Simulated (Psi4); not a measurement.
# AlClF2 (SMILES [F][Al]([F])[Cl]) at PBE/def2-QZVPD (density fitting, sweep point 6)

What is the vertical singlet–triplet gap of AlClF2 at PBE/def2-QZVPD (density fitting, sweep point 6)? 

Program for the calculation: Psi4 1.11.

**1. The molecule**

The species is AlClF2 (4 atoms), meant as a singlet with charge 0. As SMILES, `[F][Al]([F])[Cl]`. The shape is that of a PBE0-D4/def2-TZVP optimisation.

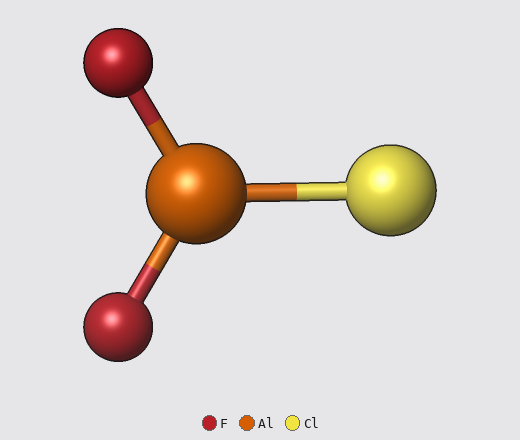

Viewed from a chosen angle; fluorine red, aluminium orange, chlorine yellow.

**2. A single-point energy at PBE/def2-QZVPD (density fitting, sweep point 6)**

The input, input.in:

```
memory 1600 mb

molecule m {
  0 1
  F      0.997200     0.721760     1.149640
  Al     0.069280    -0.050750     0.053570
  F      0.273490    -1.653820    -0.164660
  Cl    -1.339980     0.982810    -1.038560
  units angstrom
  symmetry c1
}

set basis def2-QZVPD
set puream true
set scf_type df
set dft_radial_points 99
set dft_spherical_points 590

energy("pbe")
```

Run with:

```bash
psi4 input.in input.out -n 1
```

input.out:

```text
[...]
  Running in c1 symmetry.
[...]
  Nuclear repulsion =  198.347935170660406
[...]
  Multiplicity = 1
[...]
  Nalpha       = 24
  Nbeta        = 24
[...]
    Number of basis functions: 287
[...]
   @DF-RKS iter   1:  -901.96187769510141   -3.69709e-01   2.96931e-03 ADIIS/DIIS
[...]
   @DF-RKS iter   9:  -902.17616126507949   -3.79953e-09   6.37610e-08 DIIS
[...]
    Orbital Energies [Eh]
    ---------------------
    Doubly Occupied:
       1A   -100.682466     2A    -55.439548     3A    -24.249276
       4A    -24.249275     5A     -9.194475     6A     -7.014239
       7A     -7.010319     8A     -7.009420     9A     -3.993370
      10A     -2.600363    11A     -2.593272    12A     -2.592609
      13A     -1.077591    14A     -1.069417    15A     -0.766056
      16A     -0.447505    17A     -0.409549    18A     -0.394362
      19A     -0.387284    20A     -0.373025    21A     -0.365876
      22A     -0.364524    23A     -0.321384    24A     -0.313113
[...]
  @DF-RKS Final Energy:  -902.17616126507949
   => Energetics <=
    Nuclear Repulsion Energy =            198.3479351706604064
    One-Electron Energy =               -1647.3515896936373792
    Two-Electron Energy =                 614.2898659244947339
    DFT Exchange-Correlation Energy =     -67.4623726665971759
    Empirical Dispersion Energy =           0.0000000000000000
    VV10 Nonlocal Energy =                  0.0000000000000000
    Total Energy =                       -902.1761612650794859
[...]
 Multipole Moments:
 ------------------------------------------------------------------------------------
     Multipole            Electronic (a.u.)      Nuclear  (a.u.)        Total (a.u.)
 ------------------------------------------------------------------------------------
 L = 1.  Multiply by 2.5417464519 to convert [e a0] to [Debye]
 Dipole X            :          0.6859799           -0.8142203           -0.1282404
 Dipole Y            :         -0.5029471            0.5972125            0.0942654
 Dipole Z            :          0.5313120           -0.6311056           -0.0997935
 Magnitude           :                                                    0.1878572
[...]
```

It took 56 s on 1 thread of Intel Xeon Platinum 8259CL at 2.50GHz (Skylake/Cascade Lake), shared host; peak memory 1.1 GiB.

**3. The triplet at the same level**

The input, input.dat:

```
memory 1600 mb

molecule molecule1 {
  0 3
  F      0.997200     0.721760     1.149640
  Al     0.069280    -0.050750     0.053570
  F      0.273490    -1.653820    -0.164660
  Cl    -1.339980     0.982810    -1.038560
  symmetry c1
}

set basis def2-QZVPD
set reference uks
set puream true
set scf_type df
set dft_radial_points 99
set dft_spherical_points 590
set maxiter 100

result, w = energy("pbe", return_wfn=True)
print_variables()
```

Run with:

```bash
psi4 -i input.dat -o output.dat -n 1
```

output.dat:

```text
[...]
  Running in c1 symmetry.
[...]
  Nuclear repulsion =  198.347935170660406
[...]
  Multiplicity = 3
[...]
  Nalpha       = 25
  Nbeta        = 23
[...]
    Number of basis functions: 287
[...]
   @DF-UKS iter   1:  -901.63879100857548   -4.66227e-02   3.14414e-03 ADIIS/DIIS
[...]
   @DF-UKS iter  12:  -901.94042298055263   -2.10458e-07   7.69940e-07 DIIS
[...]
   @S^2 Observed:                2.003141429E+00
[...]
    Orbital Energies [Eh]
    ---------------------
    Alpha Occupied:
       1A   -100.773299     2A    -55.414698     3A    -24.276021
       4A    -24.276019     5A     -9.284309     6A     -7.110577
       7A     -7.099475     8A     -7.096382     9A     -3.970298
      10A     -2.573681    11A     -2.572718    12A     -2.571030
      13A     -1.100063    14A     -1.092500    15A     -0.851596
      16A     -0.474228    17A     -0.434211    18A     -0.434174
      19A     -0.415284    20A     -0.408399    21A     -0.403832
      22A     -0.393912    23A     -0.387585    24A     -0.383544
      25A     -0.116852
    Alpha Virtual:
[...]
  @DF-UKS Final Energy:  -901.94042298055263
   => Energetics <=
    Nuclear Repulsion Energy =            198.3479351706604064
    One-Electron Energy =               -1645.7077674876843503
    Two-Electron Energy =                 612.7703780964449152
    DFT Exchange-Correlation Energy =     -67.3509687599735258
    Empirical Dispersion Energy =           0.0000000000000000
    VV10 Nonlocal Energy =                  0.0000000000000000
    Total Energy =                       -901.9404229805526256
[...]
 Multipole Moments:
 ------------------------------------------------------------------------------------
     Multipole            Electronic (a.u.)      Nuclear  (a.u.)        Total (a.u.)
 ------------------------------------------------------------------------------------
 L = 1.  Multiply by 2.5417464519 to convert [e a0] to [Debye]
 Dipole X            :          0.0999241           -0.8142203           -0.7142962
 Dipole Y            :         -0.0729638            0.5972125            0.5242488
 Dipole Z            :          0.0770640           -0.6311056           -0.5540415
 Magnitude           :                                                    1.0449966
[...]
```

Run time: 1.8 min. Hardware: 1 thread of Intel Xeon Platinum 8259CL at 2.50GHz (Skylake/Cascade Lake), shared host; peak memory 1.1 GiB.

**4. Summary of results**

At PBE/def2-QZVPD (density fitting, sweep point 6):

| quantity | value |
| --- | --- |
| singlet: total energy | -902.17616 Eh |
| singlet: dipole moment | 0.48 D |
| singlet: HOMO energy | -8.52 eV |
| singlet: LUMO energy | -2.41 eV |
| singlet: HOMO–LUMO gap | 6.11 eV |
| triplet: total energy | -901.94042 Eh |
| triplet: dipole moment | 2.66 D |
| triplet: HOMO energy (highest over α and β) | -3.18 eV |
| triplet: ⟨S²⟩ | 2.003 |
| vertical energy of the triplet above the singlet | 6.415 eV |

What this shows: At this shape the triplet lies 6.41 eV (619 kJ/mol) above the singlet.
